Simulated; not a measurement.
# Amorphous Ga2O3: valence band and core levels, part 4 of 7

Wanted: XPS lines and valence band of amorphous Ga2O3, from a random start taken through short hot and cool dynamics.

DFT, PBE, plane-wave PAW, default files, scalar-relativistic.

So far. Step 4 (Dynamics at 1650 K): Beyond half the shortest lattice vector, 3.9 Å, g(r) counts periodic images.

## 5. Dynamics at 300 K

A short run with the thermostat set to 300 K, starting from rest and too brief to equilibrate, lets it settle further; the cutoff and mesh are cut down, since only a plausible structure is wanted.

input.yaml reads:

```yaml
crystal:
  lattice:
    - [7.7740536044, 0.0, 0.0]
    - [0.0, 7.7740536044, 0.0]
    - [0.0, 0.0, 7.7740536044]
  atoms:
    - { symbol: Ga, position: [0.5363155925, 0.9361704004, 0.7123364537] }
    - { symbol: Ga, position: [0.2361841677, 0.3145767124, 0.7903968063] }
    - { symbol: Ga, position: [-0.0366295912, 0.6858470375, 0.9485459706] }
    - { symbol: Ga, position: [0.5221731779, 0.235933418, 0.1289120769] }
    - { symbol: Ga, position: [0.2463816443, 0.5427167457, 0.5152019316] }
    - { symbol: Ga, position: [0.6561435533, 0.8826251964, 0.1964431475] }
    - { symbol: Ga, position: [0.370827282, 0.6445077117, 0.1530385382] }
    - { symbol: Ga, position: [0.7152835558, 0.5274284893, 0.3346178282] }
    - { symbol: Ga, position: [0.5823946565, 0.2802385122, 0.5856458878] }
    - { symbol: Ga, position: [0.8580939131, 0.2382058405, 0.9020428525] }
    - { symbol: Ga, position: [0.0229407836, 0.9199322497, 0.6670637692] }
    - { symbol: Ga, position: [0.6241992961, 0.5696246455, 0.8029604203] }
    - { symbol: Ga, position: [0.9337122623, 0.2439568936, 0.4920709528] }
    - { symbol: Ga, position: [0.0567248712, -0.1585054081, 0.3193697258] }
    - { symbol: Ga, position: [1.0744560988, 0.3867361795, 0.147487409] }
    - { symbol: Ga, position: [0.2880576601, 0.9724848491, -0.0204308535] }
    - { symbol: O, position: [0.140873588, 0.3426326629, 0.5772582313] }
    - { symbol: O, position: [0.2377324745, 0.8376741012, 0.1685752068] }
    - { symbol: O, position: [0.5592713369, 0.3304026018, 0.3524932414] }
    - { symbol: O, position: [0.7598447399, 0.4271346444, 0.5875068749] }
    - { symbol: O, position: [0.7920236973, 0.724838548, 0.7882519373] }
    - { symbol: O, position: [0.7130864267, 0.8298526055, 0.466013503] }
    - { symbol: O, position: [0.9850699635, 0.4377904465, -0.0647810173] }
    - { symbol: O, position: [0.7463335613, 0.1526404444, 0.0957928266] }
    - { symbol: O, position: [0.6013761138, 0.6598073403, 0.1928292562] }
    - { symbol: O, position: [0.6239083641, 0.1455886634, 0.7709756633] }
    - { symbol: O, position: [0.4687296121, 0.7991586844, -0.079735247] }
    - { symbol: O, position: [0.965063844, 0.1449659936, 0.7206030944] }
    - { symbol: O, position: [0.2540041114, 0.4777158721, 0.2892484733] }
    - { symbol: O, position: [0.4496170554, 0.4309759375, -0.0237472189] }
    - { symbol: O, position: [0.0010892593, 1.0234648272, 0.4186527259] }
    - { symbol: O, position: [0.2939337916, 0.0762441819, 0.7484812872] }
    - { symbol: O, position: [0.14571581, 0.7989559575, 0.8319255713] }
    - { symbol: O, position: [0.5323772225, 0.76178641, 0.5152792037] }
    - { symbol: O, position: [0.4306267347, 0.4786339393, 0.679670162] }
    - { symbol: O, position: [0.1551230298, 0.1954143191, 0.0144346539] }
    - { symbol: O, position: [0.8908902058, 0.780605708, 0.1516806062] }
    - { symbol: O, position: [0.1081883808, 0.7246566729, 0.5312521836] }
    - { symbol: O, position: [0.9383094576, 0.3980391119, 0.3252490864] }
    - { symbol: O, position: [0.4813510772, 0.0170825598, 0.1739860638] }
kpoints:
  mp_grid: { grid: [1, 1, 1] }
scf:
  occupations: { method: fermi_dirac, width: 0.1 }
  n_extra_bands: 26
hamiltonian:
  xc: pbe
  pseudopotentials: { kind: paw }
output:
  forces: true
basis:
  ecutwfc: 320
md:
  timestep: 1.5
  n_steps: 80
  ensemble: nvt_langevin
  temperature: 300
  seed: 2
```

Run with:

```
$ dft run input.yaml --threads 8 --pin off --max-ram 40960MiB --backend cuda --events-out ev --progress --plain --runs-dir out
```

Numbers of over 12 decimals in the logs are rounded to 6 here.

The program printed:

```text
[...]
Crystal: 40 atoms, lattice volume = 469.832 Å³
Basis set: ecut = 320 eV, 6043 PW (Γ), exchange–correlation on 96×96×96 points (8 copies of the dense FFT grid, shifted against one another)
Bands: 202, of which v1, the nominal top of the filled ones, is band 176 counted from 1 (175 counted from 0)
Symmetry: 1 space group operations
k-points: 1
[...]
SCF iter   1: F=—  HF=-74133.011975 eV  |F-HF|=—  |Δ(HF+E_count)|=         —  Δρ=1.36e-2  dr2=3.68e-1  ethr=1.77e-3  ⟨swp⟩=6.0  Hψ=681  notcnv=0  defer=4
[...]
SCF iter   2: F=—  HF=-74132.968880 eV  |F-HF|=—  |Δ(HF+E_count)|=   4.31e-2  Δρ=5.60e-3  dr2=5.42e-2  ethr=1.04e-4  ⟨swp⟩=2.0  Hψ=428  notcnv=0  defer=8
[...]
SCF iter  12: F=-74132.990148 eV  HF=-74132.990148 eV  |F-HF|=2.85e-9  |Δ(HF+E_count)|=   2.98e-8  Δρ=1.41e-6  dr2=1.14e-8  ethr=1.14e-11  ⟨swp⟩=4.0  Hψ=620  notcnv=0
SCF 1 converged in 12 iterations: F = -74132.990148 eV  dr2 = 1.14e-8
[...]
md step     0: t =     0.00 fs  T =     0.0 K  F+E_penalty+E_count = -74132.99014787 eV  E_kin = 0.000000 eV  (12 SCF iters)
[...]
SCF 2 converged in 7 iterations: F = -74133.089340 eV  dr2 = 1.11e-8
md step     1: t =     1.50 fs  T =    29.3 K  F+E_penalty+E_count = -74133.08934011 eV  E_kin = 0.151390 eV  (7 SCF iters)
[...]
SCF 3 converged in 8 iterations: F = -74133.373639 eV  dr2 = 3.00e-8
md step     2: t =     3.00 fs  T =    94.9 K  F+E_penalty+E_count = -74133.37363854 eV  E_kin = 0.490461 eV  (8 SCF iters)
[... from here on, the SCF cycles and remarks between the steps are left out ...]
md step     7: t =    10.50 fs  T =   567.4 K  F+E_penalty+E_count = -74135.72474376 eV  E_kin = 2.933905 eV  (6 SCF iters)
md step    12: t =    18.00 fs  T =   619.2 K  F+E_penalty+E_count = -74136.30603271 eV  E_kin = 3.201662 eV  (6 SCF iters)
md step    17: t =    25.50 fs  T =   565.9 K  F+E_penalty+E_count = -74136.29117776 eV  E_kin = 2.925749 eV  (7 SCF iters)
md step    22: t =    33.00 fs  T =   642.9 K  F+E_penalty+E_count = -74136.79803497 eV  E_kin = 3.324066 eV  (6 SCF iters)
md step    27: t =    40.50 fs  T =   641.8 K  F+E_penalty+E_count = -74137.20124966 eV  E_kin = 3.318484 eV  (6 SCF iters)
md step    32: t =    48.00 fs  T =   659.8 K  F+E_penalty+E_count = -74137.40415704 eV  E_kin = 3.411627 eV  (6 SCF iters)
md step    37: t =    55.50 fs  T =   553.8 K  F+E_penalty+E_count = -74137.20375894 eV  E_kin = 2.863138 eV  (6 SCF iters)
md step    39: t =    58.50 fs  T =   558.3 K  F+E_penalty+E_count = -74137.28321491 eV  E_kin = 2.886382 eV  (7 SCF iters)
md step    40: t =    60.00 fs  T =   558.9 K  F+E_penalty+E_count = -74137.36083075 eV  E_kin = 2.889881 eV  (9 SCF iters)
md step    41: t =    61.50 fs  T =   577.8 K  F+E_penalty+E_count = -74137.45818390 eV  E_kin = 2.987567 eV  (6 SCF iters)
md step    42: t =    63.00 fs  T =   560.9 K  F+E_penalty+E_count = -74137.55658277 eV  E_kin = 2.900131 eV  (6 SCF iters)
md step    43: t =    64.50 fs  T =   559.9 K  F+E_penalty+E_count = -74137.65477386 eV  E_kin = 2.895140 eV  (6 SCF iters)
md step    44: t =    66.00 fs  T =   561.1 K  F+E_penalty+E_count = -74137.75249900 eV  E_kin = 2.901286 eV  (7 SCF iters)
md step    45: t =    67.50 fs  T =   585.0 K  F+E_penalty+E_count = -74137.84661569 eV  E_kin = 3.024759 eV  (6 SCF iters)
md step    46: t =    69.00 fs  T =   603.2 K  F+E_penalty+E_count = -74137.93097081 eV  E_kin = 3.118592 eV  (6 SCF iters)
md step    47: t =    70.50 fs  T =   582.4 K  F+E_penalty+E_count = -74137.99323252 eV  E_kin = 3.011214 eV  (6 SCF iters)
md step    48: t =    72.00 fs  T =   567.6 K  F+E_penalty+E_count = -74138.03182872 eV  E_kin = 2.934862 eV  (7 SCF iters)
md step    49: t =    73.50 fs  T =   551.6 K  F+E_penalty+E_count = -74138.05120547 eV  E_kin = 2.852244 eV  (6 SCF iters)
md step    50: t =    75.00 fs  T =   549.5 K  F+E_penalty+E_count = -74138.05055540 eV  E_kin = 2.840914 eV  (9 SCF iters)
md step    51: t =    76.50 fs  T =   545.6 K  F+E_penalty+E_count = -74138.03258168 eV  E_kin = 2.821186 eV  (6 SCF iters)
md step    52: t =    78.00 fs  T =   525.5 K  F+E_penalty+E_count = -74138.00152737 eV  E_kin = 2.716919 eV  (6 SCF iters)
md step    53: t =    79.50 fs  T =   505.9 K  F+E_penalty+E_count = -74137.95941618 eV  E_kin = 2.615948 eV  (6 SCF iters)
md step    54: t =    81.00 fs  T =   484.9 K  F+E_penalty+E_count = -74137.91093278 eV  E_kin = 2.507244 eV  (6 SCF iters)
md step    55: t =    82.50 fs  T =   493.2 K  F+E_penalty+E_count = -74137.86520525 eV  E_kin = 2.549941 eV  (6 SCF iters)
md step    56: t =    84.00 fs  T =   459.0 K  F+E_penalty+E_count = -74137.82664553 eV  E_kin = 2.373324 eV  (6 SCF iters)
md step    57: t =    85.50 fs  T =   442.5 K  F+E_penalty+E_count = -74137.80292708 eV  E_kin = 2.287797 eV  (6 SCF iters)
md step    58: t =    87.00 fs  T =   456.1 K  F+E_penalty+E_count = -74137.80241050 eV  E_kin = 2.358299 eV  (6 SCF iters)
[...]
SCF iter   1: F=—  HF=-74137.829512 eV  |F-HF|=—  |Δ(HF+E_count)|=         —  Δρ=3.57e-4  dr2=1.80e-4  ethr=3.90e-7  ⟨swp⟩=4.0  Hψ=549  notcnv=0  defer=12
[...]
SCF iter   2: F=—  HF=-74137.829509 eV  |F-HF|=—  |Δ(HF+E_count)|=   2.52e-6  Δρ=1.67e-4  dr2=3.60e-5  ethr=5.13e-8  ⟨swp⟩=2.0  Hψ=410  notcnv=0  defer=12
[...]
SCF iter   6: F=-74137.830891 eV  HF=-74137.830891 eV  |F-HF|=6.93e-9  |Δ(HF+E_count)|=   2.47e-8  Δρ=2.44e-6  dr2=2.74e-8  ethr=1.14e-11  ⟨swp⟩=2.0  Hψ=748  notcnv=0
SCF 60 converged in 6 iterations: F = -74137.830891 eV  dr2 = 2.74e-8
md step    59: t =    88.50 fs  T =   458.7 K  F+E_penalty+E_count = -74137.83089133 eV  E_kin = 2.371466 eV  (6 SCF iters)
[...]
```

Run time: 13 s. Hardware: 1 × NVIDIA GB200 with 8 threads of Arm Neoverse V2, shared host; peak memory 1 GiB.

Rows from the run:

| time (fs) | T (K) | potential (meV/atom) |
| --- | --- | --- |
| 0.0 | 0 | 0.0 |
| 9.0 | 496 | -58.0 |
| 15.0 | 668 | -83.6 |
| 24.0 | 546 | -80.8 |
| 33.0 | 643 | -95.2 |
| 39.0 | 620 | -102.9 |
| 48.0 | 660 | -110.4 |
| 57.0 | 545 | -106.0 |
| 63.0 | 561 | -114.2 |
| 72.0 | 568 | -126.0 |
| 81.0 | 485 | -123.0 |
| 87.0 | 456 | -120.3 |
| 96.0 | 488 | -130.2 |
| 105.0 | 466 | -130.7 |
| 111.0 | 462 | -130.1 |
| 120.0 | 500 | -136.6 |

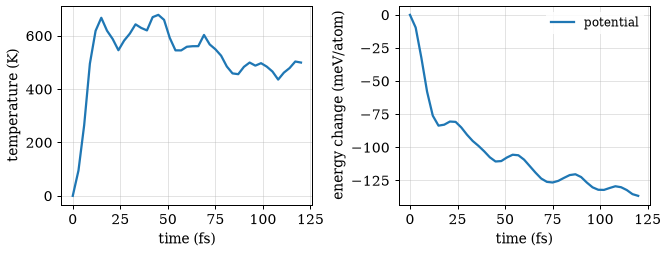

Temperature and energies against time.

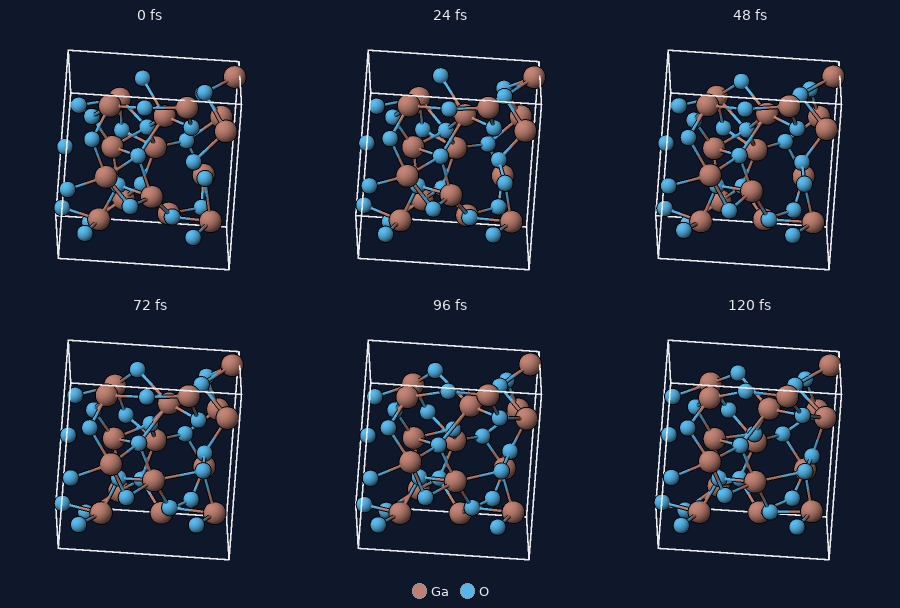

6 frames of the run. Bonds to atoms that aren't drawn are left out.

Mean square displacement at the end: Ga 0.11 Å², O 0.19 Å².

Positions (Å) and forces (eV/Å) at 120.0 fs:

```xyz
40
Lattice="7.774 0.000 0.000 0.000 7.774 0.000 0.000 0.000 7.774" Properties=species:S:1:pos:R:3:forces:R:3 pbc="T T T"
Ga    4.266    7.242    5.729   -0.828    0.184   -0.645
Ga    2.069    1.993    6.424   -0.029    0.946   -0.485
Ga   -0.489    5.348    7.380   -1.369   -0.444    0.317
Ga    4.372    1.854    0.954   -0.474   -0.729   -0.570
Ga    1.989    4.247    3.818   -2.064    0.557    0.892
Ga    5.144    6.916    1.535   -0.090    0.404   -0.779
Ga    2.992    4.607    0.778    0.708    0.996   -0.534
Ga    5.593    4.237    2.853    0.091   -0.301   -0.148
Ga    4.258    2.292    4.393    1.076   -0.166    0.584
Ga    6.446    1.868    6.855   -0.767   -1.019    0.396
Ga   -0.007    6.992    4.967    0.413   -0.402    1.014
Ga    4.636    4.647    6.070    0.383   -0.566    0.435
Ga    7.480    2.054    4.145    0.598    0.774   -0.283
Ga    0.580   -1.156    2.311   -0.241    0.760    1.455
Ga    8.298    2.759    1.256    0.502   -0.885   -1.653
Ga    2.039    7.346   -0.151    0.865   -0.628   -0.326
O     1.218    2.935    5.017    0.310    0.066   -0.570
O     1.931    6.090    1.266   -0.162    0.043   -0.476
O     4.403    2.632    2.598   -0.058   -0.010    0.209
O     5.986    3.427    4.606   -0.592   -0.328    1.019
O     5.927    6.140    6.195   -0.623   -0.381   -0.910
O     5.251    6.471    3.408    0.028    0.000   -0.200
O     7.202    3.444   -0.303    0.945    1.228    0.670
O     6.048    1.025    0.698   -0.561    0.137   -0.048
O     4.749    5.041    1.280    0.164   -0.905    0.666
O     4.772    1.307    5.961    0.426    0.530   -0.843
O     3.402    5.785   -0.843    0.435    0.407   -0.498
O     7.368    0.936    5.618   -0.209    0.110    0.555
O     1.995    3.642    2.038   -0.496   -0.618    0.073
O     3.497    3.162   -0.424    0.008   -1.041    0.410
O     0.359    8.116    3.446    0.219   -0.790   -1.186
O     2.527    0.310    5.799   -0.636   -0.125    0.734
O     0.766    6.320    6.587    0.536    0.434   -0.716
O     3.802    6.783    3.779    1.328    0.154    1.826
O     3.624    4.100    4.600   -0.098    0.051   -0.315
O     1.192    1.302    0.190   -0.044    0.861    0.188
O     6.951    6.242    1.218   -0.576   -0.129   -0.004
O     0.438    5.492    3.856    0.885   -0.359   -0.519
O     7.065    2.854    2.502   -0.565    0.702    0.724
O     3.573    0.163    1.090    0.562    0.482   -0.461
```

The pair distribution g(r) has structure finer than the step of the table below, so its rows give means over 0.25 Å, whole bins alone (the curve runs from 0.0340 to 5.41 Å). Peaks (Å: height): O–O 1.531: 0.611, 2.823: 2.54, 3.163: 2.15, 3.979: 1.24, 4.319: 0.793, 4.592: 1.05, 5.136: 1.55; O–Ga 1.871: 8.23, 4.592: 1.74; Ga–Ga 2.959: 3.31, 3.231: 2.57, 3.435: 1.91, 3.775: 1.47, 4.319: 1.64, 4.728: 0.961, 5.204: 1.47.

From the last frames. The pair distribution g(r) by r; means over each step:

| r (Å) | O–O | O–Ga | Ga–Ga |
| --- | --- | --- | --- |
| 1.25 | 0 | 0 | 0 |
| 1.50 | 0.227 | 0 | 0 |
| 1.75 | 0 | 2.56 | 0 |
| 2.00 | 0 | 4.48 | 0 |
| 2.25 | 0.0907 | 0.425 | 0 |
| 2.50 | 1.01 | 0.128 | 0.0519 |
| 2.75 | 2.28 | 0.362 | 0.842 |
| 3.00 | 1.78 | 0.553 | 2.29 |
| 3.25 | 1.60 | 0.933 | 2.12 |
| 3.50 | 0.688 | 0.723 | 1.41 |
| 3.75 | 0.654 | 0.972 | 1.11 |
| 4.00 | 0.963 | 0.998 | 0.690 |
| 4.25 | 0.599 | 1.33 | 0.726 |
| 4.50 | 0.671 | 1.52 | 0.702 |
| 4.75 | 0.866 | 1.32 | 0.618 |
| 5.00 | 1.38 | 1.00 | 0.901 |
| 5.25 | 1.21 | 0.708 | 1.07 |

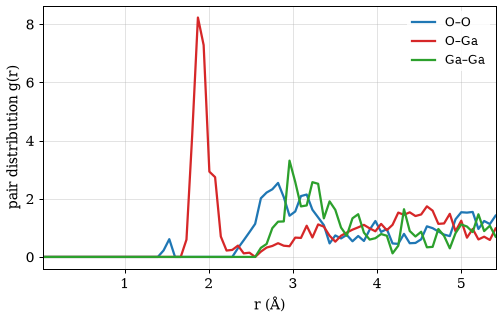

Pair distribution g(r), plotted against r.

Beyond half the shortest lattice vector, 3.9 Å, g(r) counts periodic images.

Numbers from this step:

* free energy: -74138.4538 eV
* Fermi energy: 8.979 eV
* gap by band count: 2.231 eV

[end of part 4 of 7]

[Logs are printed without paths, hosts, clocks, repeated set-up lines and the standing remarks that a program may print on its own settings, such as how far it seeks lower states.]

[Hosts, paths, dates, database ids (printed as entryN), source tags and the programs' standing remarks are cut or masked in the printed files.]

[Maps of the electrostatic potential energy from the program leave out the sawtooth potential of an applied field or a dipole correction, so their vacuum need not be flat; work functions include it.]
